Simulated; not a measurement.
# Scatterers in a linear B chain

Aim: how strongly do single defects scatter electrons in this chain?

Calculated with an electronic-structure code; DFT PBE, plane waves, PAW; relaxation of a chain's period, in the first sound run; inputs show where later runs differ.

## (1) The structure

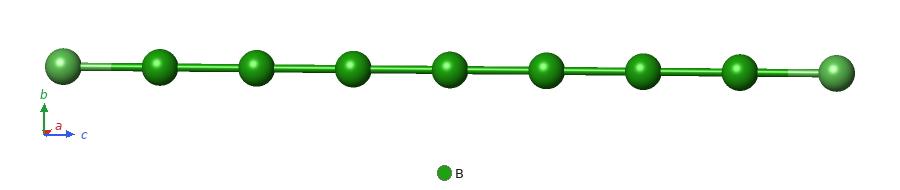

Start, viewed from the side, with the c axis across the page; boron green. 1×1×6 cells are drawn. Some periodic images of atoms are drawn too.

The cell holds 1 atom: 1 B. Its edges and angles: a = 7.500 Å, b = 7.500 Å, c = 1.562 Å, α = 90.0°, β = 90.0°, γ = 90.0°. Vacuum lies along a and b. The structure's axis is c.

## (2) Relaxation of atoms and period

Band widths follow the bond lengths, so the chain is relaxed first. The atoms and the third cell vector are free; the box across stays fixed as vacuum. Moments are seeded so that a magnetic state can form if it lies lower. A Fermi-Dirac smearing is set since the result may be a metal. The pressure printed is a third of the stress's trace over the whole box, vacuum included; only the stress along the axis is relaxed.

input.yaml reads:

```yaml
crystal:
  lattice:
    - [7.5, 0.0, 0.0]
    - [0.0, 7.5, 0.0]
    - [0.0, 0.0, 1.5624]
  atoms:
    - { symbol: B, position: [0.5, 0.5, 0.0], spin: 0.3 }
magnetization:
  spin_polarized: true
kpoints:
  mp_grid: { grid: [1, 1, 52] }
scf:
  occupations: { method: fermi_dirac, width: 0.05 }
hamiltonian:
  xc: pbe
relax:
  cell: { fix: [a, b, alpha, beta, gamma] }
  max_steps: 60
```

Command:

```console
$ dft run input.yaml --threads 4 --pin off --max-ram 8192MiB --backend cpu --events-out ev --progress --plain --runs-dir out
```

Numbers of over 12 decimals in the logs are rounded to 6 here.

What it wrote:

```text
Engine: dft, x86_64-unknown-linux-gnu
Pseudopotentials: kind: paw
Pseudopotential: B, paw, valence charge 3, recommended cutoff 420 eV (normal), B.paw
Functional definition: PBE
  parameter kappa = 0.804
  parameter beta = 0.066725
  exchange = pbe_x(kappa = kappa, mu = beta*pi^2/3)
  correlation = pbe_c(beta = beta)
Crystal: 1 atoms, lattice volume = 87.885 Å³
Basis set: ecut = 420 eV, 1733 PW (Γ), exchange–correlation on 108×108×24 points (8 copies of the dense FFT grid, shifted against one another)
Bands: 6, of which v1, the nominal top of the filled ones, is band 2 counted from 1 (1 counted from 0)
Symmetry: 16 space group operations
Space group: P4/mmm (ITA 123), of the structure as read, at distance tolerance 4.4e-5 Å
Magnetic group: BNS 123.339 (UNI 999), of the structure as read, at distance tolerance 4.4e-5 Å
k-points: 27 of 52
Non-local potential: B, projectors of the file, l = 0: 2, l = 1: 2, l = 2: 1
PAW form: soft (Blöchl's): semilocal exchange-correlation on the pseudo side does not see the compensation charge
PAW one-centre angular grid: B, 110 points (default); XC on 64 Gauss nodes
Initial density: superposition of atomic densities (neutral atoms: chi_scale 0, normalization atom)
Starting moments: Σ|m| = 0.3 μB on 1 of 1 site
Initial wavefunctions: pseudopotential atomic-orbital guess
Functional: x = pbe(κ = 0.804, μ = 0.219515), c = pbe(β = 0.066725)
SCF iter   1: F=—  HF=-154.910831 eV  |F-HF|=—  |Δ(HF+E_count)|=         —  Δρ=2.35e-2 (↑1.93e-2 ↓2.35e-2)  dr2=1.64e0  dr2_m=9.03e-3  M=0.125 μB ∫|m|=0.125 μB  β_m=0.30  ethr=3.10e-3  ⟨swp⟩=6.3  Hψ=2914  notcnv=0
preconditioner: auto → none  [insulator: Δε(μ)=0.137 eV  Ē_g=14.159 eV  σ=0.050 eV  W_gap=0.59  n_scr=8 (ndim 8)  ℏωp=6.9 eV  f_vac=0.588  D(μ)=0.56/eV (n_scr^D=4)  ε∞_Penn≈1.2]
SCF iter   2: F=—  HF=-154.428820 eV  |F-HF|=—  |Δ(HF+E_count)|=   4.82e-1  Δρ=1.45e-2 (↑1.14e-2 ↓1.45e-2)  dr2=5.24e-1  dr2_m=6.09e-3  M=0.107 μB ∫|m|=0.107 μB  β_m=0.30  ethr=3.10e-3  ⟨swp⟩=2.4  Hψ=1041  notcnv=0  defer=20
preconditioner: auto → LDOS  [metal: Δε(μ)=0.079 eV  Ē_g=13.345 eV  σ=0.050 eV  W_gap=0.38  n_scr=8 (ndim 8)  ℏωp=6.9 eV  f_vac=0.620  D(μ)=0.70/eV (n_scr^D=8)]
spin=Collinear: LDOS preconditioning applied to the charge; magnetization (m = ρ↑ − ρ↓) channel mixes plain (no charge-response kernel on spin).
SCF iter   3: F=—  HF=-154.228682 eV  |F-HF|=—  |Δ(HF+E_count)|=   2.00e-1  Δρ=3.81e-3 (↑3.81e-3 ↓3.08e-3)  dr2=1.64e-2  dr2_m=4.26e-3  M=0.085 μB ∫|m|=0.086 μB  β_m=0.30  ethr=3.10e-3  ⟨swp⟩=2.8  Hψ=633  notcnv=0  defer=20
SCF iter   4: F=—  HF=-154.228725 eV  |F-HF|=—  |Δ(HF+E_count)|=   4.36e-5  Δρ=2.69e-3 (↑2.69e-3 ↓2.53e-3)  dr2=5.83e-3  dr2_m=2.83e-3  M=0.067 μB ∫|m|=0.068 μB  β_m=0.30  ethr=5.46e-4  ⟨swp⟩=2.0  Hψ=598  notcnv=0  defer=33
SCF iter   5: F=—  HF=-154.230470 eV  |F-HF|=—  |Δ(HF+E_count)|=   1.74e-3  Δρ=1.64e-3 (↑1.64e-3 ↓1.54e-3)  dr2=1.67e-4  dr2_m=1.89e-3  M=0.051 μB ∫|m|=0.052 μB  β_m=0.30  ethr=1.94e-4  ⟨swp⟩=2.0  Hψ=486  notcnv=0  defer=33
SCF iter   6: F=—  HF=-154.232353 eV  |F-HF|=—  |Δ(HF+E_count)|=   1.88e-3  Δρ=1.30e-3 (↑1.30e-3 ↓1.29e-3)  dr2=5.03e-5  dr2_m=1.30e-3  M=0.039 μB ∫|m|=0.039 μB  β_m=0.30  ethr=5.56e-6  ⟨swp⟩=2.6  Hψ=480  notcnv=0  defer=33
SCF iter   7: F=—  HF=-154.233660 eV  |F-HF|=—  |Δ(HF+E_count)|=   1.31e-3  Δρ=1.04e-3 (↑1.04e-3 ↓1.04e-3)  dr2=6.24e-7  dr2_m=8.71e-4  M=0.029 μB ∫|m|=0.030 μB  β_m=0.30  ethr=1.68e-6  ⟨swp⟩=2.0  Hψ=593  notcnv=0  defer=33
SCF iter   8: F=—  HF=-154.234399 eV  |F-HF|=—  |Δ(HF+E_count)|=   7.39e-4  Δρ=8.44e-4 (↑8.44e-4 ↓8.44e-4)  dr2=2.11e-7  dr2_m=5.73e-4  M=0.022 μB ∫|m|=0.023 μB  β_m=0.30  ethr=2.08e-8  ⟨swp⟩=3.0  Hψ=466  notcnv=0  defer=33
Mixer restart at iter 8: flushing history
spin-set hold released at iteration 8 (site moments contracting): the magnetisation degrees of freedom join the quasi-Newton model from the next iteration; the mixer history was flushed
SCF iter   9: F=—  HF=-154.234901 eV  |F-HF|=—  |Δ(HF+E_count)|=   5.02e-4  Δρ=6.77e-4 (↑6.77e-4 ↓6.77e-4)  dr2=1.22e-7  dr2_m=3.70e-4  M=0.017 μB ∫|m|=0.018 μB  β_m=0.53  ethr=7.04e-9  ⟨swp⟩=3.1  Hψ=462  notcnv=0  defer=33
SCF iter  10: F=—  HF=-154.235810 eV  |F-HF|=—  |Δ(HF+E_count)|=   9.09e-4  Δρ=1.01e-4 (↑1.01e-4 ↓1.01e-4)  dr2=8.21e-10  dr2_m=8.21e-6  M=0.003 μB ∫|m|=0.003 μB  β_m=0.80  ethr=4.06e-9  ⟨swp⟩=3.8  Hψ=534  notcnv=0  defer=33
SCF iter  11: F=—  HF=-154.235841 eV  |F-HF|=—  |Δ(HF+E_count)|=   3.10e-5  Δρ=2.30e-5 (↑2.29e-5 ↓2.30e-5)  dr2=8.97e-11  dr2_m=4.24e-7  M=0.001 μB ∫|m|=0.001 μB  β_m=0.90  ethr=2.74e-11  ⟨swp⟩=5.1  Hψ=796  notcnv=0
SCF iter  12: F=—  HF=-154.235842 eV  |F-HF|=—  |Δ(HF+E_count)|=   1.41e-6  Δρ=5.20e-7 (↑5.20e-7 ↓5.07e-7)  dr2=1.09e-12  dr2_m=2.12e-10  M=0.000 μB ∫|m|=0.000 μB  β_m=0.95  ethr=2.99e-12  ⟨swp⟩=4.6  Hψ=744  notcnv=0
SCF iter  13: F=-154.235842 eV  HF=-154.235842 eV  |F-HF|=3.89e-12  |Δ(HF+E_count)|=  9.58e-10  Δρ=4.39e-8 (↑3.40e-8 ↓4.39e-8)  dr2=1.46e-13  dr2_m=1.21e-12  M=0.000 μB ∫|m|=0.000 μB  ethr=1.00e-12  ⟨swp⟩=3.0  Hψ=589  notcnv=0
WARN: the starting moments were not kept: the SCF closed with an absolute magnetisation of 5.6e-7 μB, where they sum to 0.3 μB in size (1 site). That is at most 0.1 of that sum. Measured as dr2_m measures the in/out step, that magnetisation stands 6.6e-14 eV from none, at or under the dr2_threshold of 1.0e-7 eV: it is no larger than a step whose dr2_m would equal this threshold. The system may hold no moment; this SC [...]
SCF 1 converged in 13 iterations: F = -154.235842 eV  dr2 = 1.46e-13
  greatest PAW one-centre occupation: 0.592 electrons in one spin orbital (limit 2), on the B atom at site 0 (counted from 0), in its partial waves of l = 0
relax step   1: F+E_penalty+E_count = -154.23584231 eV  Δ(F+E_penalty+E_count) = +0.000e0 eV  max|allowed force component| = 0.000e0 eV/Å  Δτ_max = 0.0000 Å  P = -0.327 GPa  Ω = 87.885 Å³  fix = [a, b, alpha, beta, gamma]  reactions: a +0.061, b +0.061 GPa  (13 SCF iters, dr2 threshold 1.00e-7 eV, accepted)
Crystal: 1 atoms, lattice volume = 87.414 Å³
Basis set: ecut = 420 eV, 1725 PW (Γ), exchange–correlation on 108×108×24 points (8 copies of the dense FFT grid, shifted against one another)
Initial density: handed on by an earlier stage of this run
Starting moments: Σ|m| = 0.3 μB on 1 of 1 site; this step starts from the density that it was given
Initial wavefunctions: those handed on with the density
iter 1 solved again at ethr=1.62e-5 eV; its pass at ethr=3.10e-3 eV (dr2=4.87e-4 eV) is discarded
[...]
Crystal: 1 atoms, lattice volume = 87.134 Å³
iter 1 solved again at ethr=5.92e-6 eV; its pass at ethr=3.10e-3 eV (dr2=1.77e-4 eV) is discarded
SCF iter   1: F=—  HF=-154.238648 eV  |F-HF|=—  |Δ(HF+E_count)|=         —  Δρ=2.31e-4 (↑2.09e-4 ↓2.31e-4)  dr2=2.06e-4  dr2_m=2.11e-7  M=0.000 μB ∫|m|=0.000 μB  β_m=0.30  ethr=5.92e-6  ⟨swp⟩=2.0  Hψ=3395  notcnv=0
preconditioner: auto → none  [insulator: Δε(μ)=0.287 eV  Ē_g=12.595 eV  σ=0.050 eV  W_gap=0.89  n_scr=8 (ndim 8)  ℏωp=6.9 eV  f_vac=0.647  D(μ)=0.31/eV (n_scr^D=0)  ε∞_Penn≈1.3]
SCF iter   2: F=—  HF=-154.238581 eV  |F-HF|=—  |Δ(HF+E_count)|=   6.70e-5  Δρ=1.31e-4 (↑1.16e-4 ↓1.31e-4)  dr2=5.60e-5  dr2_m=1.17e-7  M=0.000 μB ∫|m|=0.000 μB  β_m=0.47  ethr=5.92e-6  ⟨swp⟩=1.4  Hψ=375  notcnv=0
SCF iter   3: F=—  HF=-154.238557 eV  |F-HF|=—  |Δ(HF+E_count)|=   2.40e-5  Δρ=1.61e-5 (↑1.46e-5 ↓1.61e-5)  dr2=3.00e-7  dr2_m=1.69e-8  M=0.000 μB ∫|m|=0.000 μB  β_m=0.68  ethr=1.87e-6  ⟨swp⟩=2.0  Hψ=404  notcnv=0
iter 4 did not close the SCF: its close was put off for a magnetic moment that had not settled (scf_convergence_deferred on its scf_iter line)
SCF iter   4: F=-154.238557 eV  HF=-154.238557 eV  |F-HF|=1.85e-9  |Δ(HF+E_count)|=   8.52e-9  Δρ=1.74e-6 (↑1.74e-6 ↓1.39e-6)  dr2=2.18e-9  dr2_m=7.93e-10  M=0.000 μB ∫|m|=0.000 μB  β_m=0.84  ethr=3.33e-9  ⟨swp⟩=4.0  Hψ=747  notcnv=0
iter 5 did not close the SCF: its close was put off for a magnetic moment that had not settled (scf_convergence_deferred on its scf_iter line)
SCF iter   5: F=-154.238557 eV  HF=-154.238557 eV  |F-HF|=1.37e-10  |Δ(HF+E_count)|=   2.41e-9  Δρ=3.00e-7 (↑3.00e-7 ↓2.78e-7)  dr2=9.75e-12  dr2_m=6.30e-11  M=0.000 μB ∫|m|=0.000 μB  β_m=0.92  ethr=7.27e-11  ⟨swp⟩=1.2  Hψ=907  notcnv=0
SCF iter   6: F=-154.238557 eV  HF=-154.238557 eV  |F-HF|=3.44e-12  |Δ(HF+E_count)|=  1.93e-10  Δρ=4.72e-8 (↑4.23e-8 ↓4.72e-8)  dr2=2.59e-13  dr2_m=1.54e-12  M=0.000 μB ∫|m|=0.000 μB  ethr=1.00e-12  ⟨swp⟩=1.0  Hψ=899  notcnv=0
the starting moments were not kept: the SCF closed with an absolute magnetisation of 1.1e-6 μB, where they sum to 0.3 μB in size (1 site). That is at most 0.1 of that sum. Measured as dr2_m measures the in/out step, that magnetisation stands 3.5e-13 eV from none, at or under the dr2_threshold of 1.0e-7 eV: it is no larger than a step whose dr2_m would equal this threshold.
SCF 3 converged in 6 iterations: F = -154.238557 eV  dr2 = 2.59e-13
  greatest PAW one-centre occupation: 0.598 electrons in one spin orbital (limit 2), on the B atom at site 0 (counted from 0), in its partial waves of l = 0
relax step   3: F+E_penalty+E_count = -154.23855667 eV  Δ(F+E_penalty+E_count) = -3.991e-4 eV  max|allowed force component| = 0.000e0 eV/Å  Δτ_max = 0.0000 Å  P = +0.045 GPa  Ω = 87.134 Å³  energy of the carried Pulay correction = +1.264e-4 eV  fix = [a, b, alpha, beta, gamma]  reactions: a +0.062, b +0.062 GPa  (6 SCF iters, dr2 threshold 1.00e-7 eV, accepted)
Initial wavefunctions: pseudopotential atomic-orbital guess (no wavefunctions were taken with the density)
iter 1 solved again at ethr=3.92e-7 eV; its pass at ethr=3.10e-3 eV (dr2=1.18e-5 eV) is discarded
SCF iter   1: F=—  HF=-154.238446 eV  |F-HF|=—  |Δ(HF+E_count)|=         —  Δρ=6.34e-6 (↑6.34e-6 ↓6.33e-6)  dr2=1.37e-8  dr2_m=1.53e-12  M=0.000 μB ∫|m|=0.000 μB  β_m=0.30  ethr=3.92e-7  ⟨swp⟩=3.1  Hψ=3810  notcnv=0
eigensolver tolerance schedule: the retry pair's looser diagonalisation over-reported the residual by 858.21 of it (diagonalisation noise at 0.12 of the residual, at the tolerance the schedule requests for it); recorded, not acted on — ethr = c·dr2/N_el stays at c = 1.0e-1
preconditioner: auto → none  [insulator: Δε(μ)=0.288 eV  Ē_g=12.576 eV  σ=0.050 eV  W_gap=0.89  n_scr=8 (ndim 8)  ℏωp=6.9 eV  f_vac=0.648  D(μ)=0.31/eV (n_scr^D=0)  ε∞_Penn≈1.3]
SCF iter   2: F=—  HF=-154.238446 eV  |F-HF|=—  |Δ(HF+E_count)|=   1.69e-7  Δρ=4.47e-6 (↑4.47e-6 ↓4.46e-6)  dr2=6.77e-9  dr2_m=9.74e-13  M=0.000 μB ∫|m|=0.000 μB  β_m=0.65  ethr=4.56e-10  ⟨swp⟩=2.3  Hψ=433  notcnv=0
SCF iter   3: F=—  HF=-154.238446 eV  |F-HF|=—  |Δ(HF+E_count)|=   3.17e-8  Δρ=1.07e-7 (↑1.07e-7 ↓1.03e-7)  dr2=3.77e-11  dr2_m=5.43e-14  M=0.000 μB ∫|m|=0.000 μB  β_m=0.58  ethr=2.26e-10  ⟨swp⟩=2.1  Hψ=406  notcnv=0
SCF iter   4: F=-154.238446 eV  HF=-154.238446 eV  |F-HF|=2.19e-12  |Δ(HF+E_count)|=  1.56e-10  Δρ=4.21e-8 (↑4.21e-8 ↓3.85e-8)  dr2=3.66e-12  dr2_m=2.56e-14  M=0.000 μB ∫|m|=0.000 μB  ethr=1.00e-12  ⟨swp⟩=5.4  Hψ=860  notcnv=0
the starting moments were not kept: the SCF closed with an absolute magnetisation of 1.5e-7 μB, where they sum to 0.3 μB in size (1 site). That is at most 0.1 of that sum. Measured as dr2_m measures the in/out step, that magnetisation stands 6.0e-15 eV from none, at or under the dr2_threshold of 1.0e-11 eV: it is no larger than a step whose dr2_m would equal this threshold.
SCF 4 converged in 4 iterations: F = -154.238446 eV  dr2 = 3.66e-12
relax step   4: F+E_penalty+E_count = -154.23844643 eV  Δ(F+E_penalty+E_count) = +1.102e-4 eV  max|allowed force component| = 0.000e0 eV/Å  Δτ_max = 0.0000 Å  P = +0.043 GPa  Ω = 87.134 Å³  fix = [a, b, alpha, beta, gamma]  reactions: a +0.061, b +0.061 GPa  stress off target by 7.02e-3 GPa on what of the cell is left free  SCF on the basis re-selected at this cell (its energy is not comparable with the rows above)  (4 SCF iters)
basis re-selected at this cell: Δ(F+E_penalty+E_count) = +1.102e-4 eV, ΔP = -0.002 GPa vs the last step (what re-selecting the basis moved, of the pressure what is left beyond the Pulay correction that the steps carried, after the strain that the cell walked since its last selection, with what the two solves' SCF thresholds leave and, on support functions, any second-order correction that the steps lacked; it is no measure of the basis error at this ecutwfc). This SCF's stress stands 7.02e-3 GPa from its target on what of the cell is left free (relax.cell.stress_tol is 5.00e-2 GPa) and its largest allowed force component is 0.00e0 eV/Å (relax.f_tol is 1.00e-2 eV/Å): [rest of the remark cut]
SCF converged after 4 iterations
Magnetization: 0.0000 μB (1.5000 up, 1.5000 down)
Absolute magnetization: 0.0000 μB (∫|ρ↑−ρ↓|, with the PAW one-centre terms)
Spin contamination: 0.0000 ħ² per cell (⟨S²⟩ above its minimum at these occupations)
Per-site moments (μB) at R_I (Å): [(2.37226875191496e-8, 0.638982)]
Free energy (F): -154.238446 eV
Harris-Foulkes:  -154.238446 eV  (|F-HF|=2.19e-12)
Internal energy: -154.235215 eV  (E = F + TS)
E sigma→0 (E₀):  -154.236831 eV
Entropy (-TS):   -0.003232 eV (-3.232 meV/atom)
Fermi energy:    -4.521076 eV
--- Per-component energies (eV) ---
  E_band       = -25.423237
  E_kinetic    = 43.758101
  E_local      = -186.356920  (includes V_loc(G=0)·N_el)
  E_nonlocal   = 13.572526
  E_hartree    = 70.550116
  E_xc         = -29.654254
  E_vxc        = -34.684663  (∫ρ·V_xc dr)
  E_paw        = -78.720908  (= ΣΔE_a)
  E_vpaw       = -2.812531  (= ΣTr[D̂ρ^β])
  E_aug_tail   = -0.000003  (compensation charges beyond the density's cutoff)
  E_ewald      = 12.616128
  E_smearing   = -0.003232  (= −TS)
  E_closure    = -0.000000  (closes the sum)
  Σ components = -154.238446   (vs F -154.238446, Δ=0.00e0)
--- Forces (eV/Å), atoms counted from 1 ---
  atom   1  B      0.00000000    -0.00000000     0.00000000
  max |Σ_I F_I| component: 5.52e-30 eV/Å
--- Stress (GPa, compression-positive) ---
        0.061141       0.000000       0.000000
        0.000000       0.061141       0.000000
        0.000000       0.000000       0.007015
  P = ⅓ Tr σ = 0.0431 GPa (0.431 kbar)
--- Relaxed structure (3 steps of the walk, 3 accepted, 1 SCFs on fresh bases) ---
  F+E_penalty+E_count = -154.23844643 eV   max|allowed force component| = 0.000e0 eV/Å   (the final SCF, on the basis selected at the relaxed cell)
  cell:  # Å, volume = 87.1339 Å³
    - [7.5, 0.0, 0.0]
    - [0.0, 7.5, 0.0]
    - [0.0, 0.0, 1.549048]
  atoms:
    - { symbol: B, position: [0.5, 0.5, 0.0] }
```

The job ended after 2 s (4 threads of Intel Xeon Platinum 8488C (Sapphire Rapids), shared host; peak memory 0.38 GiB).

Relaxation path:

| step | energy less that of the first step (eV) | largest force component (eV/Å) | pressure (GPa) | volume (Å³) |
| --- | --- | --- | --- | --- |
| 1 | 0.0000 | 0.0000 | -0.33 | 87.89 |
| 2 | -0.0023 | 0.0000 | -0.10 | 87.41 |
| 3 | -0.0027 | 0.0000 | 0.05 | 87.13 |
| 4* | -0.0026 | 0.0000 | 0.04 | 87.13 |

Relaxation steps marked * repeat the geometry before them on a plane-wave basis chosen anew for their cell, so energy and pressure can jump there.

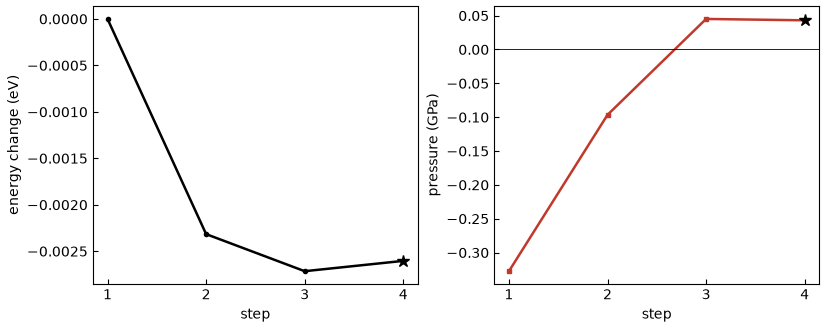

Energy and pressure along the relaxation. Stars mark steps on a basis chosen anew.

| cell as run | before | after | change |
| --- | --- | --- | --- |
| c (Å) | 1.562 | 1.549 | -0.9 % |

Final coordinates:

```xyz
1
Lattice="7.5000 0.0000 0.0000 0.0000 7.5000 0.0000 0.0000 0.0000 1.5490" Properties=species:S:1:pos:R:3
B     3.7500    3.7500    0.0000
```

This step gave:

```yaml
energy_at_zero_smearing: -154.2368 eV
cell_length_along_the_wire: 1.549 Å
```

The cell's length comes to 1.549 Å with no moment.

[end of part 1 of 5]

[Logs are printed without paths, hosts, clocks, repeated set-up lines and the standing remarks that a program may print on its own settings, such as how far it seeks lower states.]

[Hosts, paths, dates, database ids (printed as entryN), source tags and the programs' standing remarks are cut or masked in the printed files.]
